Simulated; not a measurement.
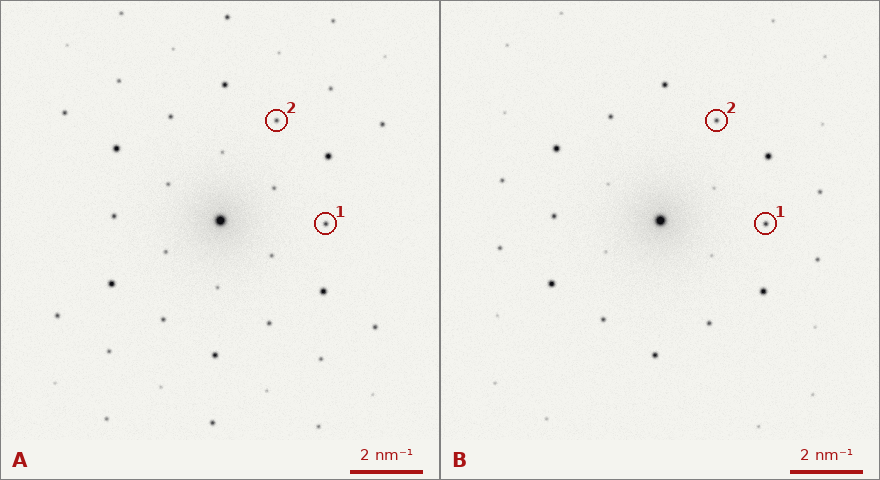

Kinematic electron diffraction patterns (200 kV, B = 0.5 Å², same scale) along [011] of the run's own cell, for the start and the end of one relaxation of Sr3Bi8P2 with DFT, PAW plane waves, r2scan. k mesh 5×5×5. The start is a generated model structure, and the relaxation ends in the nearest stationary point of its symmetry, not necessarily the ground state. Spot 1 is -2 -1 1 and spot 2 is -1 -2 2 in both.

Start structure:

```
Sr P Bi
1.0
     3.36126    5.82188    0.00000
    -3.36126    5.82188    0.00000
     0.00000   -3.88125    8.22892
Sr P Bi
3 2 8
Direct
  0.00000 0.00000 0.00000
  0.79332 0.79332 0.37996
  0.20668 0.20668 0.62004
  0.59351 0.59351 0.78053
  0.40649 0.40649 0.21947
  0.67160 0.67160 0.01480
  0.32840 0.32840 0.98520
  0.72310 0.25436 0.70056
  0.72310 0.72310 0.70056
  0.25436 0.72310 0.70056
  0.27690 0.74564 0.29944
  0.74564 0.27690 0.29944
  0.27690 0.27690 0.29944
```

### Which pattern belongs to the start structure, and which to the relaxed one?

A is the start: its cell gives d(1) = 3.361 Å, d(2) = 3.112 Å and an angle of 62.4°. The spot positions hardly differ, so the intensities decide: those computed from the start structure match A, and B is the relaxed structure.

### Name reflections whose intensity changes strongly on relaxation.

2 -1 1, 0 1 -1 fade out of sight; 3 2 -2 comes into sight.

### What did the relaxation do to the structure and the energy?

The cell was held fixed; with the mean shift removed, the atoms moved by up to 0.43 Å relative to the cell (Bi most); the space group stayed R-3m (No. 166); the free energy fell by 2200 meV an atom.

Time and hardware: the run behind this (13 atoms in its input) took 6.7 min on 2 threads of Intel Xeon Platinum 8259CL (Skylake/Cascade Lake), with a peak memory of 2 GiB. Command: `dft run input.yaml --threads 2 --pin off --max-ram 2560MiB --backend cpu --events-out ev --progress --plain --runs-dir out`. The host was shared, so the time is rough. The program was a development build.
